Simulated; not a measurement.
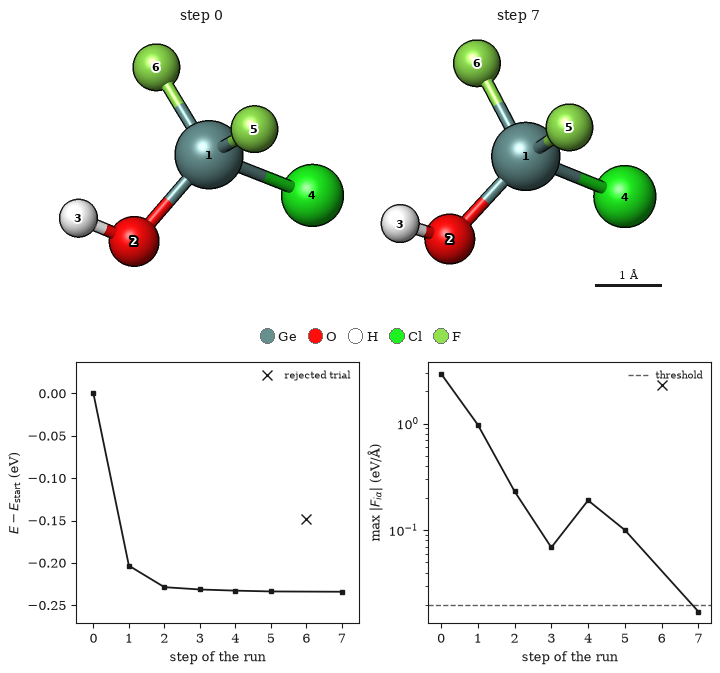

First and last geometry of a relaxation of GeHOClF2, with the history of the run. The picture is a ball-and-stick view, seen at a tilt.

The run prepares the start of a later molecular dynamics calculation, from a guessed geometry.

Theory: RKS CAM-B3LYP-D4/def2-SVP. Settings: no spin polarisation; force threshold 0.02 eV/Å; at most 40 steps.

Read the history and describe the run.

Answer. It converged. H3 moves most after the best rigid fit: 0.13 Å. Largest moves by element: H 0.13 Å, Cl 0.10 Å, O 0.09 Å, F 0.08 Å, Ge 0.05 Å. Some distances before and after: Ge1–Cl4 2.220 → 2.099 Å, O2–H3 1.010 → 0.967 Å, Ge1–O2 1.770 → 1.731 Å, Ge1–F5 1.679 → 1.711 Å. Bond angles that change, for instance: F5–Ge1–F6 109.5° → 104.5°, Ge1–O2–H3 109.5° → 114.3°. The energy falls by 0.234 eV in 6 accepted moves (7 points after the start). Largest force component: 2.9 eV/Å at the start, 0.017 eV/Å at the end. The line search rejected the trial step at point 6 of the run, counted from 0. Cost: 23 s on 2 threads of AMD EPYC 7B13 (Zen 3) (shared host), peak memory 0.28 GiB.
